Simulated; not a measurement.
**C3H8O2 (1,2-propanediol): RPA@PBE0/cc-pVDZ**

Aim: the vertical ionisation energy of C3H8O2 (1,2-propanediol) at RPA@PBE0/cc-pVDZ, from 2 runs. 

The calculation is run with an electronic-structure code.

49 further runs of the same task are left out: 49 set aside as unsound or not needed. Runs told in other sessions of the task aren't counted.

## Step 1: Starting point

C3H8O2 has 13 atoms, charge 0, and is taken as a singlet. As SMILES, `CC(O)CO`. Geometry: relaxed at PBE0-D4/def2-TZVP. This is one conformer, not always the lowest.

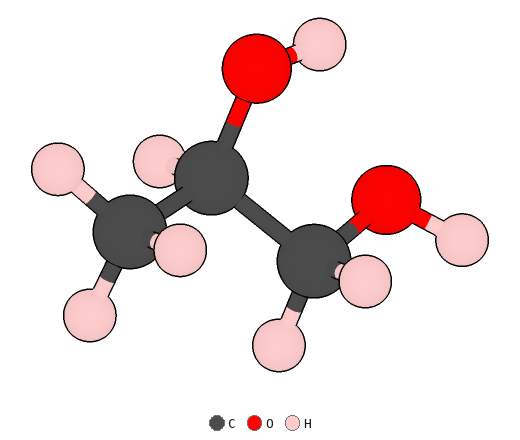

The structure, seen from a chosen angle (carbon dark grey, oxygen red, hydrogen pink).

## Step 2: The energy at RPA@PBE0/cc-pVDZ

The input, input.yaml:

```yaml
crystal:
  periodic: [false, false, false]
  atoms:
    - {symbol: C, position_ang: [-1.436080, 0.479960, 0.609470]}
    - {symbol: C, position_ang: [-0.120920, 0.522270, -0.129310]}
    - {symbol: O, position_ang: [0.781700, 1.306260, 0.620850]}
    - {symbol: C, position_ang: [0.453850, -0.861130, -0.342780]}
    - {symbol: O, position_ang: [1.701200, -0.694950, -0.995320]}
    - {symbol: H, position_ang: [-1.813330, 1.492590, 0.757890]}
    - {symbol: H, position_ang: [-1.307260, 0.018410, 1.591510]}
    - {symbol: H, position_ang: [-2.181870, -0.086910, 0.047700]}
    - {symbol: H, position_ang: [-0.271620, 0.976190, -1.121730]}
    - {symbol: H, position_ang: [1.649140, 1.172880, 0.222610]}
    - {symbol: H, position_ang: [0.582560, -1.347000, 0.633390]}
    - {symbol: H, position_ang: [-0.233470, -1.464090, -0.950720]}
    - {symbol: H, position_ang: [2.196100, -1.514510, -0.943540]}
basis:
  gaussian: {orbitals: cc-pVDZ}
total_charge: 0
hamiltonian: {xc: {name: PBE0}}
correlation: {method: rpa, frozen_orbitals: {C: 1, H: 0, O: 1}}
accuracy: high
```

Command:

```bash
$ dft run input.yaml --threads 1 --pin off --max-ram 3480MiB --events-out events.jsonl --progress --plain --runs-dir runs
```

The log of the run:

```text
Warning: RAYON_NUM_THREADS=1 ignored (pool sized by the plan → 1); use --threads N
Functional definition: PBE0
  name "PBE0"
  parameter a = 0.25
  parameter kappa = 0.804
  parameter beta = 0.06672455060314922
  exchange = (1 - a)*pbe_x(kappa = kappa, mu = beta*pi^2/3) + a*exact_x
  correlation = pbe_c(beta = beta)
2691 factors; integrals over basis functions are off by at most 3.6e-9 eV
mean field evaluation 1: about -7320.2248 eV, gradient 5.8e1 eV
mean field evaluation 2: about -7320.5648 eV, gradient 5.8e1 eV
mean field evaluation 4: about -7327.4023 eV, gradient 6.3e0 eV
mean field evaluation 8: about -7327.4861 eV, gradient 4.2e-1 eV
mean field evaluation 16: about -7327.4864 eV, gradient 7.7e-5 eV
mean field -7327.48644929 eV, -269.2801602628 hartree, gradient 2.6e-8 eV, S^2 0.000000; 0 other end points of the search recorded, 0 dependent functions left out
5 core orbitals not correlated: weight in the atoms' cores, before any rotation towards them, 1.000 or more for the frozen orbitals, at most 0.000 for the correlated occupied ones
reference -7291.96798018 eV, -267.9748805983 hartree; 16, 16 occupied and 89, 89 virtual orbitals, 2691 factors
Total energy: -7323.52909141 eV, -269.1347300430 hartree
```

Run time: 19 s. Hardware: 1 thread of Arm Neoverse V2, shared host; peak memory 0.52 GiB.

## Step 3: The doublet cation at the same level

The input, input.yaml:

```yaml
crystal:
  periodic: [false, false, false]
  atoms:
    - symbol: C
      position_ang: [-1.436080, 0.479960, 0.609470]
    - symbol: C
      position_ang: [-0.120920, 0.522270, -0.129310]
    - symbol: O
      position_ang: [0.781700, 1.306260, 0.620850]
    - symbol: C
      position_ang: [0.453850, -0.861130, -0.342780]
    - symbol: O
      position_ang: [1.701200, -0.694950, -0.995320]
    - symbol: H
      position_ang: [-1.813330, 1.492590, 0.757890]
    - symbol: H
      position_ang: [-1.307260, 0.018410, 1.591510]
    - symbol: H
      position_ang: [-2.181870, -0.086910, 0.047700]
    - symbol: H
      position_ang: [-0.271620, 0.976190, -1.121730]
    - symbol: H
      position_ang: [1.649140, 1.172880, 0.222610]
    - symbol: H
      position_ang: [0.582560, -1.347000, 0.633390]
    - symbol: H
      position_ang: [-0.233470, -1.464090, -0.950720]
    - symbol: H
      position_ang: [2.196100, -1.514510, -0.943540]
basis:
  gaussian:
    orbitals: cc-pVDZ
magnetization:
  spin_polarized: true
  initial_magnetization: 1
hamiltonian:
  xc: {name: PBE0}
total_charge: 1
accuracy: high
correlation:
  method: rpa
  frozen_orbitals: {C: 1, H: 0, O: 1}
```

Command:

```bash
$ dft run input.yaml --threads 1 --pin off --max-ram 3480MiB --events-out events.jsonl --progress --plain --runs-dir runs
```

The log of the run, shortened:

```text
Warning: RAYON_NUM_THREADS=1 ignored (pool sized by the plan → 1); use --threads N
Functional definition: PBE0
  name "PBE0"
[...]
2689 factors; integrals over basis functions are off by at most 3.6e-9 eV
[...]
mean field -7317.72108218 eV, -268.9212896407 hartree, gradient 1.7e-8 eV, S^2 0.754139; 4 other end points of the search recorded, 0 dependent functions left out
5 core orbitals not correlated: weight in the atoms' cores, before any rotation towards them, 1.000 or more for the frozen orbitals, at most 0.000 for the correlated occupied ones
reference -7281.77705475 eV, -267.6003709963 hartree; 16, 15 occupied and 89, 90 virtual orbitals, 2689 factors
Total energy: -7313.63404095 eV, -268.7710936456 hartree
```

Wall time 48 s (1 thread of Arm Neoverse V2, shared host); peak memory 0.71 GiB.

## Step 4: Outcome

At RPA@PBE0/cc-pVDZ, 5 core orbitals frozen:

| quantity | value |
| --- | --- |
| singlet C3H8O2: total energy | -269.13473 Eh |
| singlet C3H8O2: RPA correlation energy (valence) | -1159.8 mEh |
| doublet cation: total energy | -268.77109 Eh |
| doublet cation: RPA correlation energy (valence) | -1170.7 mEh |
| doublet cation: ⟨S²⟩ of the reference determinant | 0.754 |
| vertical ionisation energy (to the doublet cation) | 9.895 eV |

In words: The vertical ionisation energy comes to 9.90 eV (955 kJ/mol).
